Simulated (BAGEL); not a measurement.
# GaNH3OF (SMILES [NH2][Ga]([OH])[F]) at RI-MP2/cc-pVDZ (density fitting with qzvpp-jkfit)

Aim: the energy change on altering one bond length of GaNH3OF at RI-MP2/cc-pVDZ (density fitting with qzvpp-jkfit), from 2 runs. 

The calculation is run with BAGEL 1.2.2.

3 further runs of the same task are left out: 1 that didn't finish, 2 set aside as unsound or not needed.

**1. The molecule**

GaNH3OF: 7 atoms, total charge 0, spin state singlet. SMILES: `[NH2][Ga]([OH])[F]`. The shape comes from GFN2-xTB, which is rough for such elements, and wasn't checked as a minimum. This is one conformer, not always the lowest.

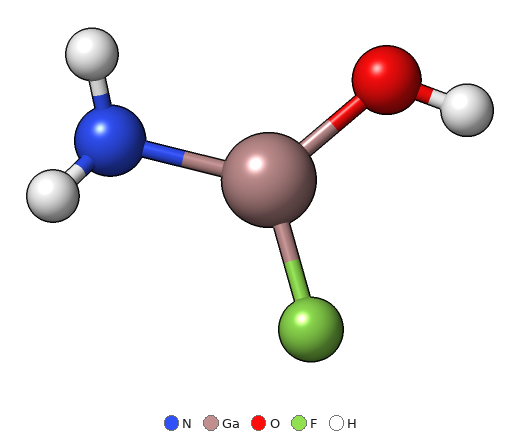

Viewed from a chosen angle; nitrogen blue, gallium pink, oxygen red, fluorine green, hydrogen white.

**2. The energy at RI-MP2/cc-pVDZ (density fitting with qzvpp-jkfit)**

File input.json:

```json
{ "bagel" : [

{
  "title" : "molecule",
  "basis" : "cc-pvdz.json",
  "df_basis" : "qzvpp-jkfit",
  "angstrom" : true,
  "geometry" : [
    { "atom" : "N", "xyz" : [   -0.851490,    1.158230,   -0.376200 ] },
    { "atom" : "Ga", "xyz" : [    0.088290,   -0.390130,   -0.089880 ] },
    { "atom" : "O", "xyz" : [    1.675530,   -0.467200,    0.604310 ] },
    { "atom" : "F", "xyz" : [   -0.564390,   -1.928440,   -0.626470 ] },
    { "atom" : "H", "xyz" : [   -1.859620,    1.039050,   -0.412920 ] },
    { "atom" : "H", "xyz" : [   -0.620660,    1.898260,    0.278580 ] },
    { "atom" : "H", "xyz" : [    2.132330,   -1.309770,    0.622580 ] }
  ]
},
{ "title" : "hf" },
{ "title" : "mp2", "ncore" : 12 }

]}
```

The basis set cc-pVDZ is read from a file made from the Basis Set Exchange's data (not shown).

Command:

```console
$ BAGEL_NUM_THREADS=1 BAGEL input.json > input.out
```

Output:

```text
* using 1 threads per process

  ===============================================================
  ===============================================================

  *** Geometry ***

  { "atom" : "N", "xyz" : [     -1.609083,      2.188737,     -0.710915 ] },
  { "atom" : "Ga", "xyz" : [      0.166844,     -0.737239,     -0.169849 ] },
  { "atom" : "O", "xyz" : [      3.166293,     -0.882880,      1.141980 ] },
  { "atom" : "F", "xyz" : [     -1.066543,     -3.644223,     -1.183857 ] },
  { "atom" : "H", "xyz" : [     -3.514172,      1.963520,     -0.780306 ] },
  { "atom" : "H", "xyz" : [     -1.172877,      3.587192,      0.526440 ] },
  { "atom" : "H", "xyz" : [      4.029520,     -2.475107,      1.176506 ] },

  Number of auxiliary basis functions:      551

  Since a DF basis is specified, we compute 2- and 3-index integrals:
    o Being stored without compression. Storage requirement is 0.031 GB

  Number of basis functions:       84
  Number of electrons      :       58

    * METHOD: MOLECULE                             0.33

  *** RHF ***

  === Nuclear Repulsion ===
   295.7176864053

      * DIIS with orbital gradients will be used.

  === RHF iteration (cc-pvdz.json) ===
      0      -2153.42803540          0.02181749           0.12
      1      -2153.66348536          0.01510894           0.12
      2      -2153.81627454          0.00109083           0.12
      3      -2153.81713805          0.00042146           0.12
      4      -2153.81725358          0.00010694           0.12
      5      -2153.81726383          0.00002452           0.12
      6      -2153.81726477          0.00000967           0.12
      7      -2153.81726493          0.00000350           0.12
      8      -2153.81726494          0.00000147           0.12
      9      -2153.81726495          0.00000044           0.12
     10      -2153.81726495          0.00000021           0.12
     11      -2153.81726495          0.00000008           0.12
     12      -2153.81726495          0.00000003           0.12
     13      -2153.81726495          0.00000001           0.12
     14      -2153.81726495          0.00000001           0.11
    * SCF iteration converged.

    * Permanent dipole moment:
           (    0.137937,    -0.427412,    -0.488508) a.u.

    * METHOD: HF                                   2.04

  *** RHF ***

  === Nuclear Repulsion ===
   295.7176864053

      * DIIS with orbital gradients will be used.

  === RHF iteration (cc-pvdz.json) ===
      0      -2153.81726495          0.00000000           0.11
    * SCF iteration converged.

    * Permanent dipole moment:
           (    0.137937,    -0.427412,    -0.488508) a.u.

  === DF-MP2 calculation ===

    * freezing 12 orbitals
    * 3-index integral transformation done
    * assembly done

      MP2 correlation energy:   -0.6346860810      0.08

      MP2 total energy:       -2154.4519510263

    * METHOD: MP2                                  0.32

  ===============================================================
```

Wall time 2.9 s (1 thread of Arm Neoverse V2, shared host); peak memory 0.14 GiB.

**3. The distorted shape at the same level**

File input.json:

```json
{ "bagel": [

{
  "title": "molecule",
  "basis": "cc-pvdz.json",
  "df_basis": "qzvpp-jkfit",
  "angstrom": true,
  "geometry": [
    { "atom": "N", "xyz": [      -1.133447,       1.622776,      -0.462103 ] },
    { "atom": "Ga", "xyz": [       0.088290,      -0.390130,      -0.089880 ] },
    { "atom": "O", "xyz": [       1.675530,      -0.467200,       0.604310 ] },
    { "atom": "F", "xyz": [      -0.564390,      -1.928440,      -0.626470 ] },
    { "atom": "H", "xyz": [      -2.141577,       1.503596,      -0.498823 ] },
    { "atom": "H", "xyz": [      -0.902617,       2.362806,       0.192677 ] },
    { "atom": "H", "xyz": [       2.132330,      -1.309770,       0.622580 ] }
  ]
},

{
  "title": "hf"
},

{
  "title": "mp2",
  "ncore": 12
}

]}
```

The basis set cc-pVDZ is read from a file made from the Basis Set Exchange's data (not shown).

Command:

```console
$ BAGEL_NUM_THREADS=1 BAGEL input.json > input.out
```

Output:

```text
* using 1 threads per process

  ===============================================================
  ===============================================================

  *** Geometry ***

  { "atom" : "N", "xyz" : [     -2.141904,      3.066602,     -0.873248 ] },
  { "atom" : "Ga", "xyz" : [      0.166844,     -0.737239,     -0.169849 ] },
  { "atom" : "O", "xyz" : [      3.166293,     -0.882880,      1.141980 ] },
  { "atom" : "F", "xyz" : [     -1.066543,     -3.644223,     -1.183857 ] },
  { "atom" : "H", "xyz" : [     -4.046994,      2.841385,     -0.942639 ] },
  { "atom" : "H", "xyz" : [     -1.705699,      4.465056,      0.364107 ] },
  { "atom" : "H", "xyz" : [      4.029520,     -2.475107,      1.176506 ] },

  Number of auxiliary basis functions:      551

  Since a DF basis is specified, we compute 2- and 3-index integrals:
    o Being stored without compression. Storage requirement is 0.031 GB

  Number of basis functions:       84
  Number of electrons      :       58

    * METHOD: MOLECULE                             0.32

  *** RHF ***

  === Nuclear Repulsion ===
   275.4106780840

      * DIIS with orbital gradients will be used.

  === RHF iteration (cc-pvdz.json) ===
      0      -2153.31525709          0.02312396           0.12
      1      -2153.54405184          0.01771155           0.12
      2      -2153.74435431          0.00118392           0.12
      3      -2153.74578854          0.00047680           0.12
      4      -2153.74598647          0.00015692           0.12
      5      -2153.74602880          0.00008181           0.11
      6      -2153.74604064          0.00002470           0.12
      7      -2153.74604203          0.00000625           0.11
      8      -2153.74604210          0.00000421           0.11
      9      -2153.74604212          0.00000166           0.12
     10      -2153.74604213          0.00000075           0.11
     11      -2153.74604213          0.00000041           0.12
     12      -2153.74604213          0.00000013           0.12
     13      -2153.74604213          0.00000006           0.12
     14      -2153.74604213          0.00000002           0.12
     15      -2153.74604213          0.00000001           0.11
     16      -2153.74604213          0.00000001           0.12
    * SCF iteration converged.

    * Permanent dipole moment:
           (   -0.152020,    -0.017538,    -0.518184) a.u.

    * METHOD: HF                                   2.23

  *** RHF ***

  === Nuclear Repulsion ===
   275.4106780840

      * DIIS with orbital gradients will be used.

  === RHF iteration (cc-pvdz.json) ===
      0      -2153.74604213          0.00000000           0.11
    * SCF iteration converged.

    * Permanent dipole moment:
           (   -0.152020,    -0.017538,    -0.518184) a.u.

  === DF-MP2 calculation ===

    * freezing 12 orbitals
    * 3-index integral transformation done
    * assembly done

      MP2 correlation energy:   -0.6415567634      0.07

      MP2 total energy:       -2154.3875988951

    * METHOD: MP2                                  0.32

  ===============================================================
```

Run time: 3.3 s. Hardware: 1 thread of Arm Neoverse V2, shared host; peak memory 0.14 GiB.

**4. What came out**

Level: RI-MP2/cc-pVDZ (density fitting with qzvpp-jkfit), 12 core orbitals frozen.

| quantity | value |
| --- | --- |
| first shape: total energy | -2154.45195 Eh |
| first shape: correlation energy (12 core orbitals frozen) | -634.7 mEh |
| distorted shape: total energy | -2154.38760 Eh |
| distorted shape: correlation energy (12 core orbitals frozen) | -641.6 mEh |
| energy change with the N1–Ga2 bond stretched from 1.834 to 2.384 Å | 1.751 eV |

What this shows: With the N1–Ga2 bond stretched from 1.834 to 2.384 Å the energy rises by 1.75 eV (40 kcal/mol). The first shape isn't relaxed at this level, so the change isn't measured from a minimum.
